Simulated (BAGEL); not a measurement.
# One shape, several levels: singlet CH4GaS+

Wanted: a comparison of 6 runs (HF/STO-3G, HF/def2-SVP, B3LYP/6-31G*, B3LYP/def2-SVP, PBE0/def2-SVP, RI-MP2/def2-SVP) of singlet CH4GaS+. 

The calculation is run with BAGEL 1.2.2.

3 further runs of the same task are left out: 2 that didn't finish, 1 set aside as unsound or not needed.

### 1 The structure to begin with

The species is CH4GaS+ (7 atoms), meant as a singlet with charge +1. As SMILES of the parent species, `[CH3][Ga][SH]`. Geometry: relaxed at PBE0-D4/def2-TZVP. This is one conformer, not always the lowest. That shape belongs to the parent species and isn't relaxed for this state.

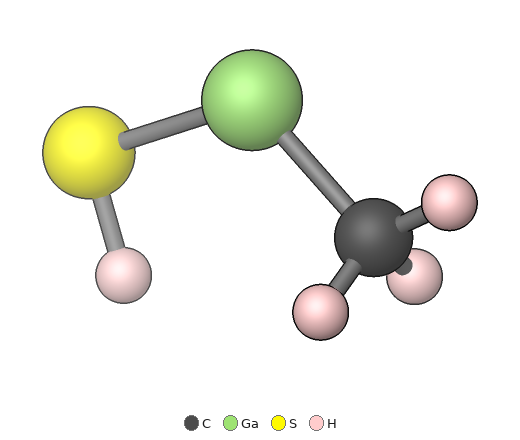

The structure, seen from a chosen angle (carbon dark grey, gallium green, sulfur yellow, hydrogen pink).

### 2 A single-point energy at HF/STO-3G (density fitting with qzvpp-jkfit) (run 1)

File input.json:

```json
{ "bagel": [

{
  "title": "molecule",
  "basis": "sto-3g",
  "df_basis": "qzvpp-jkfit",
  "angstrom": true,
  "geometry": [
    { "atom": "C", "xyz": [   -0.760700,    0.655100,   -0.343900 ] },
    { "atom": "Ga", "xyz": [    0.076900,   -0.018700,    1.337900 ] },
    { "atom": "S", "xyz": [    1.747300,   -1.497800,    1.144600 ] },
    { "atom": "H", "xyz": [   -1.160100,   -0.200800,   -0.893900 ] },
    { "atom": "H", "xyz": [    0.016300,    1.134100,   -0.945000 ] },
    { "atom": "H", "xyz": [   -1.560200,    1.367200,   -0.145000 ] },
    { "atom": "H", "xyz": [    1.701900,   -1.507300,   -0.200600 ] }
  ]
},
{
  "title": "hf",
  "charge": 1
},
{
  "title": "print",
  "file": "orbitals.molden",
  "orbitals": true
}

]}
```

Launch:

```sh
$ BAGEL_NUM_THREADS=1 BAGEL input.json > input.out
```

The log of the run:

```text
* using 1 threads per process

  ===============================================================
  ===============================================================

  *** Geometry ***

  { "atom" : "C", "xyz" : [     -1.437515,      1.237960,     -0.649877 ] },
  { "atom" : "Ga", "xyz" : [      0.145320,     -0.035338,      2.528265 ] },
  { "atom" : "S", "xyz" : [      3.301918,     -2.830432,      2.162981 ] },
  { "atom" : "H", "xyz" : [     -2.192271,     -0.379457,     -1.689226 ] },
  { "atom" : "H", "xyz" : [      0.030803,      2.143138,     -1.785791 ] },
  { "atom" : "H", "xyz" : [     -2.948351,      2.583634,     -0.274010 ] },
  { "atom" : "H", "xyz" : [      3.216125,     -2.848384,     -0.379079 ] },

  Number of auxiliary basis functions:      541

  Since a DF basis is specified, we compute 2- and 3-index integrals:
    o Being stored without compression. Storage requirement is 0.006 GB

  Number of basis functions:       36
  Number of electrons      :       57

    * METHOD: MOLECULE                             0.21

  *** RHF ***

  === Nuclear Repulsion ===
   229.4077600551

      * DIIS with orbital gradients will be used.

  === RHF iteration (sto-3g) ===
      0      -2333.50301679          0.01212854           0.04
      1      -2333.57194433          0.00598015           0.03
      2      -2333.58992460          0.00118552           0.03
[... 27 lines of this table left out ...]
     30      -2333.59200810          0.00000001           0.03
    * SCF iteration converged.

    * Permanent dipole moment:
           (    0.562909,    -0.503288,    -0.184947) a.u.

    * METHOD: HF                                   1.12

    * METHOD: PRINT                                0.01

  ===============================================================
```

Wall time 1.6 s (1 thread of AMD EPYC 7B13 (Zen 3), shared host); peak memory 0.081 GiB.

### 3 The energy at HF/def2-SVP (density fitting with qzvpp-jkfit) (run 2)

File hf.json:

```json
{ "bagel": [

{
  "title": "molecule",
  "basis": "svp",
  "df_basis": "qzvpp-jkfit",
  "angstrom": "true",
  "geometry": [
    { "atom": "C", "xyz": [      -0.760700,       0.655100,      -0.343900 ] },
    { "atom": "Ga", "xyz": [       0.076900,      -0.018700,       1.337900 ] },
    { "atom": "S", "xyz": [       1.747300,      -1.497800,       1.144600 ] },
    { "atom": "H", "xyz": [      -1.160100,      -0.200800,      -0.893900 ] },
    { "atom": "H", "xyz": [       0.016300,       1.134100,      -0.945000 ] },
    { "atom": "H", "xyz": [      -1.560200,       1.367200,      -0.145000 ] },
    { "atom": "H", "xyz": [       1.701900,      -1.507300,      -0.200600 ] }
  ]
},

{ "title": "hf", "charge": 1 },

{ "title": "print", "file": "orbitals.molden", "orbitals": "true" }

]}
```

Launch:

```sh
$ BAGEL_NUM_THREADS=1 BAGEL hf.json > hf.out
```

The log of the run:

```text
* using 1 threads per process

  ===============================================================
  ===============================================================

  *** Geometry ***

  { "atom" : "C", "xyz" : [     -1.437515,      1.237960,     -0.649877 ] },
  { "atom" : "Ga", "xyz" : [      0.145320,     -0.035338,      2.528265 ] },
  { "atom" : "S", "xyz" : [      3.301918,     -2.830432,      2.162981 ] },
  { "atom" : "H", "xyz" : [     -2.192271,     -0.379457,     -1.689226 ] },
  { "atom" : "H", "xyz" : [      0.030803,      2.143138,     -1.785791 ] },
  { "atom" : "H", "xyz" : [     -2.948351,      2.583634,     -0.274010 ] },
  { "atom" : "H", "xyz" : [      3.216125,     -2.848384,     -0.379079 ] },

  Number of auxiliary basis functions:      541

  Since a DF basis is specified, we compute 2- and 3-index integrals:
    o Being stored without compression. Storage requirement is 0.031 GB

  Number of basis functions:       84
  Number of electrons      :       57

    * METHOD: MOLECULE                             0.29

  *** RHF ***

  === Nuclear Repulsion ===
   229.4077600551

      * DIIS with orbital gradients will be used.

  === RHF iteration (svp) ===
      0      -2360.20742937          0.01237233           0.10
      1      -2360.29645230          0.00664429           0.08
      2      -2360.31512520          0.00133460           0.09
[... 11 lines of this table left out ...]
     14      -2360.31687167          0.00000001           0.08
    * SCF iteration converged.

    * Permanent dipole moment:
           (    1.107809,    -0.982898,    -0.172128) a.u.

    * METHOD: HF                                   1.60

    * METHOD: PRINT                                0.03

  ===============================================================
```

Run time: 2.2 s. Hardware: 1 thread of AMD EPYC 7B13 (Zen 3), shared host; peak memory 0.14 GiB.

### 4 A single-point energy at B3LYP/6-31G(d) (density fitting with qzvpp-jkfit, spherical functions) (run 3)

File calc.json:

```json
{ "bagel": [

{
  "title": "molecule",
  "basis": "6-31gs.json",
  "df_basis": "qzvpp-jkfit",
  "angstrom": true,
  "geometry": [
    { "atom": "C", "xyz": [      -0.760700,       0.655100,      -0.343900 ] },
    { "atom": "Ga", "xyz": [       0.076900,      -0.018700,       1.337900 ] },
    { "atom": "S", "xyz": [       1.747300,      -1.497800,       1.144600 ] },
    { "atom": "H", "xyz": [      -1.160100,      -0.200800,      -0.893900 ] },
    { "atom": "H", "xyz": [       0.016300,       1.134100,      -0.945000 ] },
    { "atom": "H", "xyz": [      -1.560200,       1.367200,      -0.145000 ] },
    { "atom": "H", "xyz": [       1.701900,      -1.507300,      -0.200600 ] }
  ]
},

{
  "title": "ks",
  "xc_func": "b3lyp",
  "charge": 1
},

{
  "title": "print",
  "file": "orbitals.molden",
  "orbitals": true
}

]}
```

The basis set 6-31G* is read from a file made from the Basis Set Exchange's data (not shown).

Launch:

```sh
$ BAGEL_NUM_THREADS=1 BAGEL calc.json > calc.out
```

The log of the run:

```text
* using 1 threads per process

  ===============================================================
  ===============================================================

  *** Geometry ***

[... 20 lines left out ...]
    * Removing 11501 points whose weight is below 1.00e-10
[... 2 lines left out ...]
  === Nuclear Repulsion ===
   229.4077600551

       - DIIS with orbital gradients will be used.

  === KS iteration (b3lyp / 6-31gs.json) ===
      0      -2288.90913069          0.10342582           0.37
      1      -2113.51275366          0.22405926           0.67
      2      -2249.53114485          0.09856940           0.38
[... 27 lines of this table left out ...]
     30      -2363.04544297          0.00000000           0.37
    * SCF iteration converged.

    * Permanent dipole moment:
           (    0.918672,    -0.800821,     0.229283) a.u.

    * METHOD: KS                                  12.06

    * METHOD: PRINT                                0.02

  ===============================================================
```

It took 13 s on 1 thread of AMD EPYC 7B13 (Zen 3), shared host; peak memory 0.37 GiB.

Runs 4 to 5 aren't shown in full; the table further down has their settings and results.

### 5 The energy at RI-MP2/def2-SVP (density fitting with qzvpp-jkfit) (run 6)

File mp2.json:

```json
{ "bagel": [

{
  "title": "molecule",
  "basis": "svp",
  "df_basis": "qzvpp-jkfit",
  "angstrom": true,
  "geometry": [
    { "atom": "C", "xyz": [   -0.760700,    0.655100,   -0.343900 ] },
    { "atom": "Ga", "xyz": [    0.076900,   -0.018700,    1.337900 ] },
    { "atom": "S", "xyz": [    1.747300,   -1.497800,    1.144600 ] },
    { "atom": "H", "xyz": [   -1.160100,   -0.200800,   -0.893900 ] },
    { "atom": "H", "xyz": [    0.016300,    1.134100,   -0.945000 ] },
    { "atom": "H", "xyz": [   -1.560200,    1.367200,   -0.145000 ] },
    { "atom": "H", "xyz": [    1.701900,   -1.507300,   -0.200600 ] }
  ]
},
{
  "title": "hf",
  "charge": 1
},
{
  "title": "mp2",
  "charge": 1,
  "ncore": 15
}

]}
```

Launch:

```sh
$ BAGEL_NUM_THREADS=1 BAGEL mp2.json > mp2.out
```

The log of the run:

```text
* using 1 threads per process

  ===============================================================
  ===============================================================

  *** Geometry ***

[... 31 lines left out ...]
    * SCF iteration converged.
[... 1 line left out ...]
    * Permanent dipole moment:
[... 2 lines left out ...]
    * METHOD: HF                                   1.79

  *** RHF ***

  === Nuclear Repulsion ===
   229.4077600551

      * DIIS with orbital gradients will be used.

  === RHF iteration (svp) ===
      0      -2360.31687167          0.00000000           0.10
    * SCF iteration converged.

    * Permanent dipole moment:
           (    1.107809,    -0.982898,    -0.172128) a.u.

  === DF-MP2 calculation ===

    * freezing 15 orbitals
    * 3-index integral transformation done
    * assembly done

      MP2 correlation energy:   -0.4693149974      0.04

      MP2 total energy:       -2360.7861866688

    * METHOD: MP2                                  0.28

  ===============================================================
```

It took 2.7 s on 1 thread of AMD EPYC 7B13 (Zen 3), shared host; peak memory 0.14 GiB.

### 6 Overview of the runs

```csv
run,level,frozen core orbitals,energy (Eh),HOMO energy (eV),LUMO energy (eV),HOMO–LUMO gap (eV),wall time
1,HF/STO-3G (density fitting with qzvpp-jkfit),–,-2333.592008,-13.89,-4.33,9.56,1.6 s
2,HF/def2-SVP (density fitting with qzvpp-jkfit),–,-2360.316872,-15.48,-6.63,8.85,2.2 s
3,"B3LYP/6-31G* (density fitting with qzvpp-jkfit, spherical functions)",–,-2363.045443,-12.67,-10.04,2.63,13 s
4,B3LYP/def2-SVP (density fitting with qzvpp-jkfit),–,-2362.945901,-12.66,-10.00,2.66,18 s
5,PBE0/def2-SVP (density fitting with qzvpp-jkfit),–,-2362.434838,-12.92,-9.74,3.18,16 s
6,RI-MP2/def2-SVP (density fitting with qzvpp-jkfit),15,-2360.786187,–,–,–,2.7 s
```

### 7 Results

```
                                           quantity           value
                                run 6: total energy  -2360.78619 Eh
run 6: correlation energy (15 core orbitals frozen)      -469.3 mEh
```

**Reading.** Over runs 1, 2, 3, 4, 5 the HOMO–LUMO gap runs from 2.63 eV (B3LYP/6-31G*) to 9.56 eV (HF/STO-3G). The two ends differ in method and basis. Totals of different functionals can't be ranked against each other. In run 1 the basis is minimal, so the values are rough. All runs together took 53 s, the longest 18 s.
